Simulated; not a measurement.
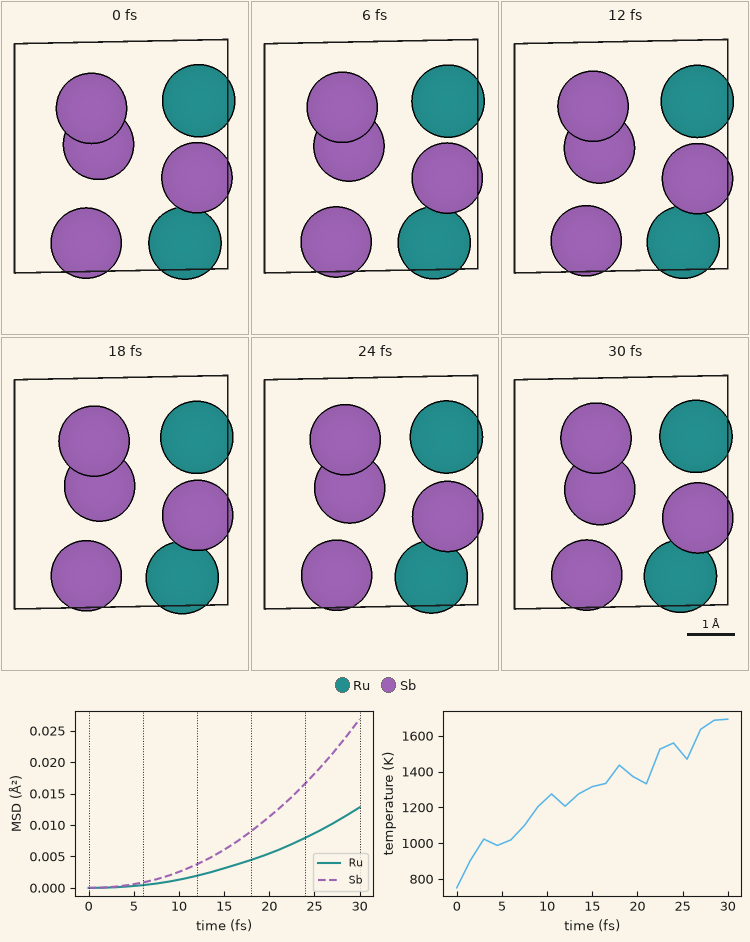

Molecular dynamics of an amorphous cell of composition Sb2Ru (6 atoms in the cell), 30 fs long. Frames and the history of the run. The picture is a spheres-only view of the simulation cell, seen along the a axis.

Level of theory: DFT, PAW plane waves, PBE. Run with plane-wave cutoff 420 eV; k-point mesh 3 × 3 × 3; cold smearing 0.15 eV; Langevin thermostat (NVT); set temperature 900 K; time step 1.5 fs.

What do the frames and curves show?

The mean temperature in the second half is 1488 K (standard deviation 136 K). That is above the set 900 K, because the structure releases potential energy faster than the thermostat removes it. The potential energy is still drifting at the end, so the run hasn't reached equilibrium. The potential energy in the second half lies on average 96.4 meV per atom below the first frame. In the second half of the run the atoms are, in the root-mean-square, this far from where they began (common drift taken out): Sb 0.12 Å, Ru 0.09 Å. The run lasts only 30 fs, too short to tell vibration from diffusion.

Limits of the set-up: the k-point mesh is coarse for a cell with partly filled bands; the periodic images lie only 4.6 Å apart, so the values are limited by the cell's size.

Cost: 23 s on 2 threads of AMD EPYC 9R45 96-Core Processor (Zen 5), with other jobs on the host, peak memory 0.54 GiB.
